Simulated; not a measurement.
## Run report: BCl, geometry relaxation

The run: geometry relaxation of BCl. Method and program: B97M-V/pcseg-2, RKS.

The geometry comes from this level: PBE0-D4/def2-TZVP. Figures and captions count atoms from 1; the log counts them from 0 in places.

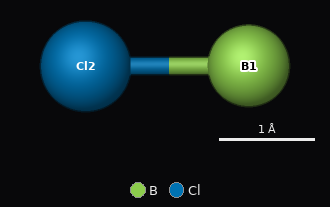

**Figure 1.** The structure as given in the input (ball-and-stick view, seen on its broad side; atoms are numbered from 1 in the order of the input). Bond lengths as drawn: B–Cl 1.72 Å.

### Results in brief

```json
{"quantity": "outcome", "value": "converged"}
{"quantity": "total energy", "value": "−484.895396 hartree"}
{"quantity": "basis functions", "value": "64"}
{"quantity": "largest force", "value": "0.000 eV/Å"}
{"quantity": "SCF solution under orbital rotations", "value": "stable"}
{"quantity": "dipole moment", "value": "1.71 D"}
{"quantity": "hardware", "value": "1 thread of Arm Neoverse V1, 24 GiB of memory available, shared host"}
{"quantity": "wall time", "value": "7.2 s"}
{"quantity": "peak memory", "value": "0.092 GiB"}
```

### The input
```yaml
crystal:
  periodic: [false, false, false]
  atoms:
    - {symbol: B, position_ang: [-0.000000, -0.000000, -0.069660]}
    - {symbol: Cl, position_ang: [0.000000, 0.000000, 1.648190]}
basis:
  gaussian:
    orbitals: pcseg-2
    final_grid: {core_spheres: 4, valence_spheres: 3, degree: 11}
hamiltonian:
  xc: {name: B97M-V}
relax:
  f_tol: 0.002
```

Launched with:
```bash
dft run job.yaml --threads 1 --pin off --max-ram 3480MiB --events-out events.jsonl --progress --plain --runs-dir runs
```

### Log
```
The last accepted step is kept in runs//last_step.txt (removed where the run ends without a failure and the disk answers)
Functional definition: B97M-V
  name "B97M-V"
  parameter cx00 = 1.000
  parameter cx01 = 1.308
  parameter cx02 = 1.901
  parameter cx10 = 0.416
  parameter cx11 = 3.070
  parameter css00 = 1.000
  parameter css02 = -1.855
  parameter css10 = -5.668
  parameter css32 = -20.497
  parameter css42 = -20.364
  parameter cos00 = 1.000
  parameter cos01 = 1.573
  parameter cos03 = -6.298
  parameter cos10 = 2.535
  parameter cos32 = -6.427
  parameter b = 6.0
  parameter c = 0.01
  gx(w, u) = cx00 + cx01*u + cx02*u^2 + (cx10 + cx11*u)*w
  gss(w, u) = css00 + css02*u^2 + css10*w + (css32*w^3 + css42*w^4)*u^2
  gos(w, u) = cos00 + cos01*u + cos03*u^3 + cos10*w + cos32*w^3*u^2
  exchange = spin_sum(e_x_unif_s*gx(b97_w, b97_u_x))
  correlation = spin_sum(e_c_pw_mod_same_spin*gss(b97_w, b97_u_same))
      + integral(e_c_pw_mod_opposite_spin*gos(b97_w_opposite, b97_u_opposite)) + vv10(b, c)
448 factors; their error is unknown
mean field evaluation 1: about -13194.1224 eV, gradient 1.3e1 eV
mean field evaluation 2: about -13193.7388 eV, gradient 1.8e1 eV
mean field evaluation 4: about -13194.7047 eV, gradient 7.9e-1 eV
mean field evaluation 8: about -13194.6739 eV, gradient 5.2e-2 eV
mean field evaluation 16: about -13194.6739 eV, gradient 2.0e-5 eV
mean field -13194.67390965 eV, -484.8953225084 hartree, gradient 2.0e-5 eV, S^2 0.000000; 0 other end points of the search recorded, 0 dependent functions left out
the calculation of the forces begins
reference -13194.67395998 eV, -484.8953243582 hartree; 11, 11 occupied and 53, 53 virtual orbitals, 448 factors
relax step   1: F+E_penalty+E_count = -13194.67390965 eV  Δ(F+E_penalty+E_count) = +0.000e0 eV  max|allowed force component| = 2.968e-1 eV/Å  Δτ_max = 0.0000 Å  (31 SCF iters, accepted)
these checks for a lower state are left out or cut short: starts, cluster_reference, orbital_swaps, neighbouring_geometries, increment
448 factors; their error is unknown
mean field -13194.67513607 eV, -484.8953675785 hartree, gradient 2.3e-5 eV, S^2 0.000000; 0 other end points of the search recorded, 0 dependent functions left out
the calculation of the forces begins
reference -13194.67518670 eV, -484.8953694391 hartree; 11, 11 occupied and 53, 53 virtual orbitals, 448 factors
relax step   2: F+E_penalty+E_count = -13194.67513607 eV  Δ(F+E_penalty+E_count) = -1.226e-3 eV  max|allowed force component| = 1.838e-1 eV/Å  Δτ_max = 0.0025 Å  (39 SCF iters, accepted)
these checks for a lower state are left out or cut short: starts, cluster_reference, orbital_swaps, neighbouring_geometries, increment
448 factors; their error is unknown
mean field evaluation 32: about -13194.6759 eV, gradient 5.5e-4 eV
mean field -13194.67586679 eV, -484.8953944321 hartree, gradient 2.3e-5 eV, S^2 0.000000; 0 other end points of the search recorded, 0 dependent functions left out
the calculation of the forces begins
reference -13194.67591791 eV, -484.8953963106 hartree; 11, 11 occupied and 53, 53 virtual orbitals, 448 factors
relax step   3: F+E_penalty+E_count = -13194.67586679 eV  Δ(F+E_penalty+E_count) = -7.307e-4 eV  max|allowed force component| = 7.940e-3 eV/Å  Δτ_max = 0.0041 Å  (38 SCF iters, accepted)
these checks for a lower state are left out or cut short: starts, cluster_reference, orbital_swaps, neighbouring_geometries, increment
448 factors; their error is unknown
mean field -13194.67586803 eV, -484.8953944775 hartree, gradient 2.3e-5 eV, S^2 0.000000; 0 other end points of the search recorded, 0 dependent functions left out
the calculation of the forces begins
reference -13194.67591912 eV, -484.8953963552 hartree; 11, 11 occupied and 53, 53 virtual orbitals, 448 factors
relax step   4: F+E_penalty+E_count = -13194.67586803 eV  Δ(F+E_penalty+E_count) = -1.234e-6 eV  max|allowed force component| = 1.241e-4 eV/Å  Δτ_max = 0.0002 Å  (38 SCF iters, accepted)
448 factors; their error is unknown
mean field evaluation 64: about -13194.6754 eV, gradient 5.5e-1 eV
```

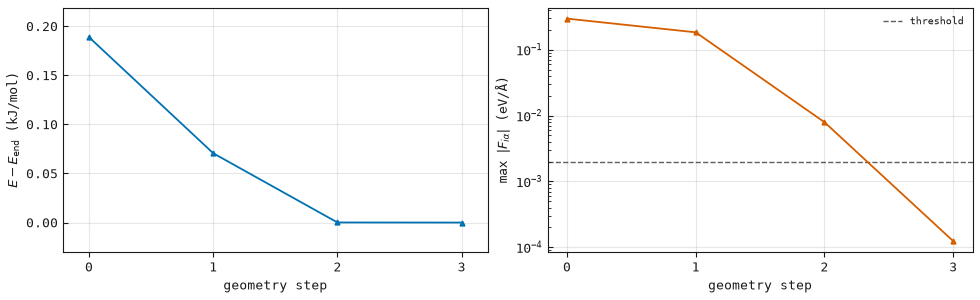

**Figure 2.** Progress of the relaxation, step by step (the first geometry is step 0 here and step 1 in the log). After 3 geometry steps the energy has fallen by 0.19 kJ/mol. The largest force component goes from 0.3 to 0.00012 eV/Å. The largest moves after the best rigid fit, 0.006 Å, are those of B1 and Cl2. Largest moves by element: Cl 0.006 Å, B 0.006 Å. Among the contacts that change: B1–Cl2 1.718 → 1.705 Å. (Atoms are counted from 1 in the order of the input.)

```
mean field -13194.67586803 eV, -484.8953944775 hartree, gradient 2.3e-5 eV, S^2 0.000000; 1 other end points of the search recorded, 0 dependent functions left out
the calculation of the forces begins
reference -13194.67591912 eV, -484.8953963552 hartree; 11, 11 occupied and 53, 53 virtual orbitals, 448 factors
Total energy: -13194.67591912 eV, -484.8953963552 hartree
Atom 0 at     0.000000    -0.000000    -0.063173 Å, force    -0.000000     0.000000     0.000124 eV/Å
Atom 1 at    -0.000000     0.000000     1.641703 Å, force     0.000000    -0.000000    -0.000124 eV/Å
Dipole moment:    -0.000000    -0.000000     0.355242 e Å
```

### Trajectory as extended XYZ (Å, eV, eV/Å), 4 frames, from step=1 to step=4
```
2
Properties=species:S:1:pos:R:3:forces:R:3 step=1 energy=-13194.67391
B     0.0000    0.0000   -0.0697    0.0000   0.0000   0.2968
Cl    0.0000    0.0000    1.6482    0.0000   0.0000  -0.2968
2
Properties=species:S:1:pos:R:3:forces:R:3 step=2 energy=-13194.67514
B     0.0000    0.0000   -0.0671    0.0000   0.0000   0.1838
Cl    0.0000    0.0000    1.6456    0.0000   0.0000  -0.1838
2
Properties=species:S:1:pos:R:3:forces:R:3 step=3 energy=-13194.67587
B     0.0000    0.0000   -0.0630    0.0000   0.0000  -0.0079
Cl    0.0000    0.0000    1.6415    0.0000   0.0000   0.0079
2
Properties=species:S:1:pos:R:3:forces:R:3 step=4 energy=-13194.67587
B     0.0000    0.0000   -0.0632    0.0000   0.0000   0.0001
Cl    0.0000    0.0000    1.6417    0.0000   0.0000  -0.0001
```
